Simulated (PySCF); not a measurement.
## NMR shielding calculation, with input and output: C2H7ClSi2

The run: NMR shielding calculation of C2H7ClSi2. Method and program: GIAO WP04/pcSseg-2 NMR shielding, non-relativistic, gas phase (PySCF 2.14.0).

The geometry comes from this level: PBE0-D3(BJ)/def2-SVP. Figures and captions count atoms from 1; the log counts them from 0 in places.

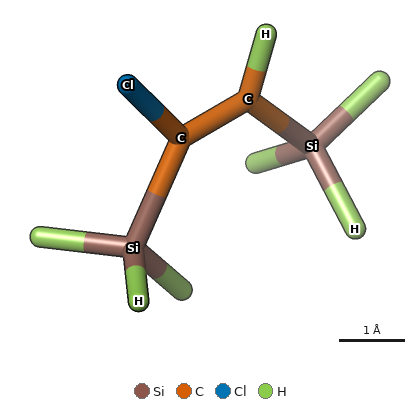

The structure as given in the input (stick view, seen at a tilt). Bond lengths as drawn: C–C 1.34 Å, C–Cl 1.75 Å, C–H 1.10 Å, C–Si 1.88 to 1.89 Å and H–Si 1.49 Å.

**Input file**
```
{"job": {"kind": "nmr", "xc": "WP04", "basis": "pcSseg-2", "pop": false}, "charge": 0, "multiplicity": 1}
Si     1.076857     1.173435     0.536051
C     -0.082685     2.651885     0.426055
C     -1.422518     2.598584     0.427822
Si    -2.533831     1.078494     0.538661
Cl    -2.360813     4.075966     0.311121
H      0.884927     0.243280    -0.617762
H      0.869938     0.408462     1.802836
H      2.474563     1.696058     0.508604
H      0.380917     3.645148     0.350814
H     -3.372966     0.998071    -0.691192
H     -3.412556     1.203645     1.736379
H     -1.680681    -0.141316     0.654961
```

The first line tells a small driver script what to run in PySCF; the rest is the geometry in Å.

Command:
```bash
OMP_NUM_THREADS=1 python <driver script> task.json out
```

**Log**
```
coarse grid: 11384 points
cycle   1  E = -1132.4177972182  dE =  4.996e-02  |g| = 4.995e-01  |ddm| = 2.557e+00
cycle   2  E = -1132.3905199331  dE =  2.728e-02  |g| = 5.562e-01  |ddm| = 8.649e-01
cycle   3  E = -1132.4609330761  dE = -7.041e-02  |g| = 1.911e-01  |ddm| = 5.407e-01
cycle   4  E = -1132.4699901907  dE = -9.057e-03  |g| = 5.706e-02  |ddm| = 1.785e-01
cycle   5  E = -1132.4707484719  dE = -7.583e-04  |g| = 2.160e-02  |ddm| = 5.700e-02
cycle   6  E = -1132.4708505224  dE = -1.021e-04  |g| = 6.718e-03  |ddm| = 2.364e-02
cycle   7  E = -1132.4708614375  dE = -1.092e-05  |g| = 1.026e-03  |ddm| = 7.894e-03
cycle   8  E = -1132.4708616997  dE = -2.623e-07  |g| = 1.899e-04  |ddm| = 1.254e-03
final grid: 95624 points
cycle   9  E = -1132.4869694578  dE = -5.425e-05  |g| = 5.205e-03  |ddm| = 4.218e-02
cycle  10  E = -1132.4869599466  dE =  9.511e-06  |g| = 7.511e-03  |ddm| = 1.050e-02
cycle  11  E = -1132.4869753158  dE = -1.537e-05  |g| = 1.164e-03  |ddm| = 7.535e-03
cycle  12  E = -1132.4869755791  dE = -2.633e-07  |g| = 2.411e-04  |ddm| = 1.309e-03
cycle  13  E = -1132.4869755855  dE = -6.335e-09  |g| = 1.634e-04  |ddm| = 2.895e-04
cycle  14  E = -1132.4869755917  dE = -6.251e-09  |g| = 4.483e-05  |ddm| = 1.353e-04
cycle  15  E = -1132.4869755923  dE = -5.580e-10  |g| = 7.827e-06  |ddm| = 4.668e-05
```

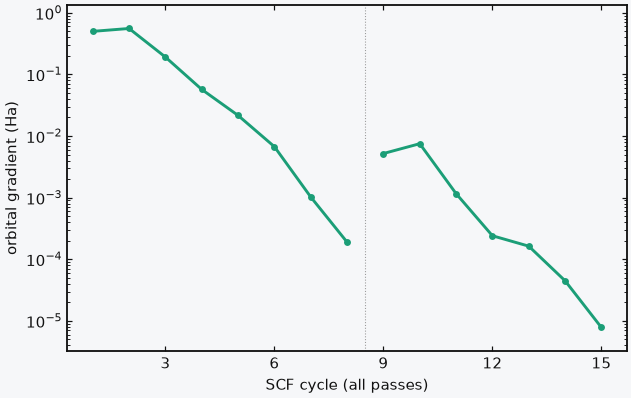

Convergence of the self-consistent field: orbital gradient against the SCF cycle. The dotted line marks the change from a coarse to the final integration grid. The first 8 cycles use a coarse grid, the final grid takes over at cycle 9, and the field converges after 15 cycles in all.

```
converged SCF energy = -1132.4869755923

GIAO shielding tensors (ppm)
atom      isotropic    diamagn.    paramagn.     s11        s22        s33       span
  0 Si     401.940     882.515    -480.575    386.410    394.579    424.832     38.422
  1 C       24.452     253.407    -228.955    -91.715     26.620    138.451    230.166
  2 C        2.411     254.618    -252.208   -116.463     21.864    101.831    218.295
  3 Si     396.766     881.349    -484.583    381.382    383.950    424.966     43.583
  4 Cl     575.628    1146.193    -570.565    281.823    516.473    928.587    646.764
  5 H       27.861      32.842      -4.981     25.011     26.918     31.654      6.643
  6 H       27.852      31.592      -3.740     24.997     26.942     31.618      6.621
  7 H       28.056      30.092      -2.035     25.196     26.406     32.566      7.370
  8 H       25.015      27.735      -2.720     22.191     23.545     29.309      7.117
  9 H       27.932      29.976      -2.043     25.286     26.489     32.021      6.735
 10 H       27.938      28.904      -0.966     25.251     26.542     32.020      6.769
 11 H       27.686      33.581      -5.896     23.932     27.749     31.376      7.444
```

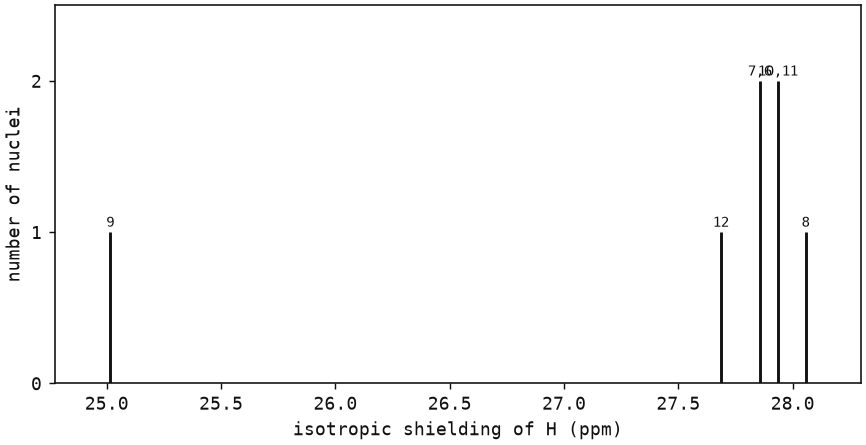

Isotropic shieldings of the hydrogen nuclei in this fixed geometry, labelled by atom number; shielding grows to the right, so chemical shift grows to the left. The least shielded is H9 (25.0 ppm), the most shielded H8 (28.1 ppm).

**Summary**

- outcome: converged
- total energy: −1132.486976 hartree
- HOMO: −8.75 eV
- LUMO: −3.36 eV
- dipole moment: 1.12 D
- isotropic shielding, Si: 396.8 to 401.9 ppm
- isotropic shielding, C: 2.4 to 24.5 ppm
- isotropic shielding, Cl: 575.6 ppm
- isotropic shielding, H: 25.0 to 28.1 ppm
- hardware: 1 CPU thread, shared host
- wall time: 35 s
- peak memory: 1.2 GiB

Hardware used: one thread of Arm Neoverse V2. The machine was shared with other jobs.
